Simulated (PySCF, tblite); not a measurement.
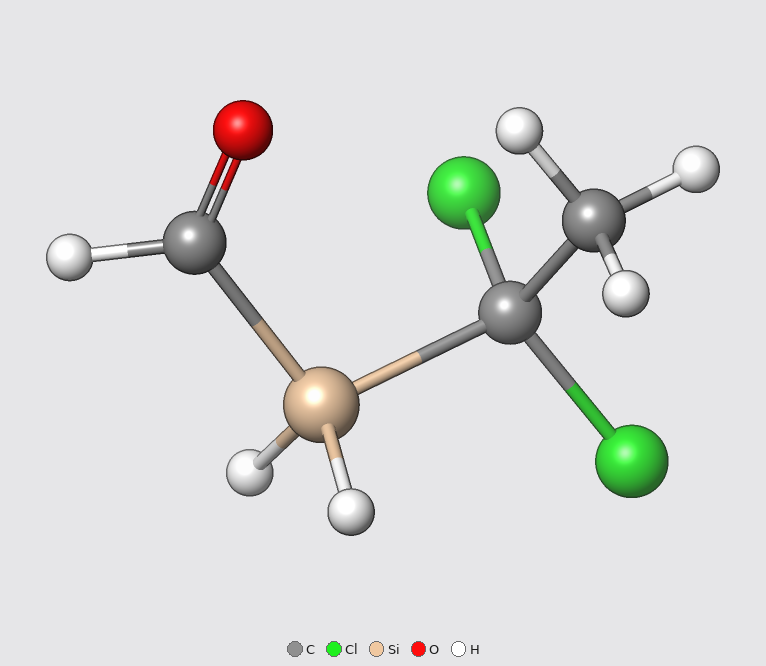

Multiple sticks mark multiple bonds (one Kekulé form).

The geometry was computed by an optimisation with GFN2-xTB. A GFN2-xTB frequency run at this geometry shows a minimum.

Identify the structure.

The molecule is C3H6Cl2OSi. As SMILES it reads `CC(Cl)(Cl)[SiH2]C=O`. It has no ring. Among its groups: C–Cl bond, Si–H bond. This geometry has C1 symmetry. Coordination: 2 C tetrahedral; 1 Si tetrahedral; 1 C trigonal planar.

The parts below concern this one geometry. Atoms keep their numbers from picture to picture.

## Electronic properties

A GFN2-xTB frequency run at this geometry shows a minimum. Method: CAM-B3LYP/def2-SVPD, gas phase (PySCF 2.14.0). Excitations: vertical, linear response.

Question: Estimate the dipole moment.

Answer: 2.12 D.

Question: Estimate the HOMO energy (Kohn–Sham orbital).

Answer: −8.81 eV.

Question: Give the HOMO–LUMO gap at this level.

Answer: 7.96 eV.

Question: What is the lowest vertical singlet excitation?

Answer: 3.21 eV.

## Polarisability

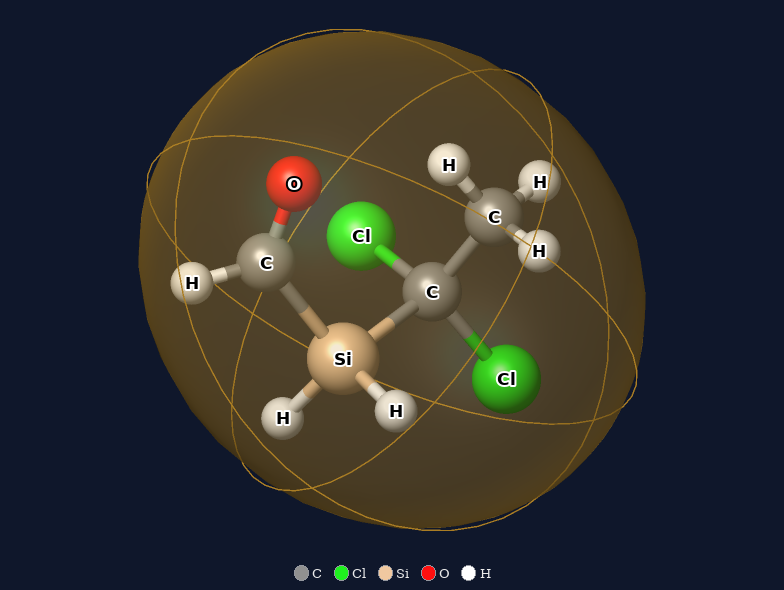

The ellipsoid shows the static dipole polarisability: its half-axes are proportional to the principal values. A GFN2-xTB frequency run at this geometry shows a minimum. Computed with CAM-B3LYP/def2-SVPD (PySCF 2.14.0).

Question: How large and how anisotropic is the polarisability?

Answer: Principal values 84.5, 89.9, 102.1 bohr³; mean 92.2 bohr³ (13.66 Å³); anisotropy 15.6 bohr³, so the longest axis is 1.21 times the shortest.

## Charges

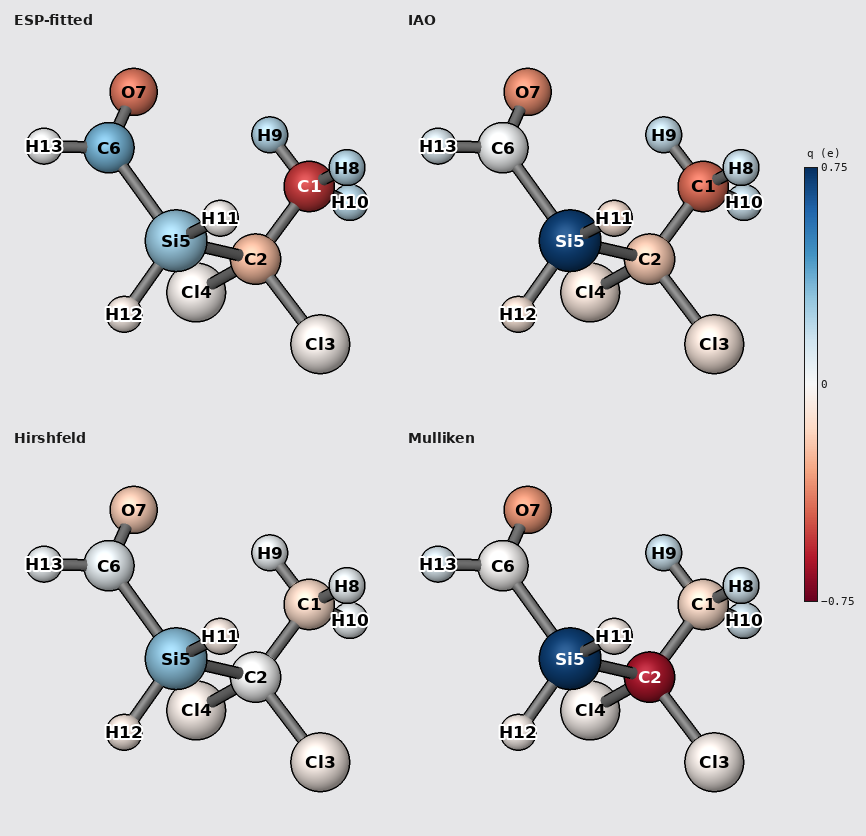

Atomic charges of one calculation by 4 schemes, on one colour scale. A GFN2-xTB frequency run at this geometry shows a minimum. Level of theory: PBE0/pcSseg-1 (PySCF 2.14.0).

Question: On which atom do the schemes disagree most?

Answer: On C2 (from −0.62 to 0.00 e).

List the charges (e), one line for each set of equivalent atoms.

```tsv
atom	ESP-fitted	IAO	Hirshfeld	Mulliken
C1	−0.53	−0.42	−0.14	−0.14
C2	−0.23	−0.19	0.00	−0.62
Cl3	−0.03	−0.08	−0.05	−0.04
Cl4	−0.03	−0.08	−0.04	−0.03
Si5	0.28	0.71	0.32	0.71
C6	0.36	0.01	0.05	−0.01
O7	−0.39	−0.35	−0.19	−0.33
H8	0.21	0.16	0.05	0.14
H9	0.22	0.17	0.04	0.16
H10	0.21	0.16	0.04	0.14
H11	−0.02	−0.10	−0.06	−0.04
H12	−0.05	−0.09	−0.06	−0.04
H13	0.01	0.10	0.04	0.10
```

Mulliken values depend strongly on the basis set and can even reverse the polarity of a bond. The geometry is semi-empirical. Around Si such bond lengths and angles can be off by a tenth of an ångström or more and by several degrees, and values that hang on the shape move with them.

Wall-clock times with 13 atoms in the input: PBE0/pcSseg-1 NMR shielding in PySCF, 31 s; TDDFT CAM-B3LYP/def2-SVPD in PySCF, 51 s. They ran on one thread of Arm Neoverse V1. This isn't a like-for-like benchmark. The hosts were shared with other jobs.
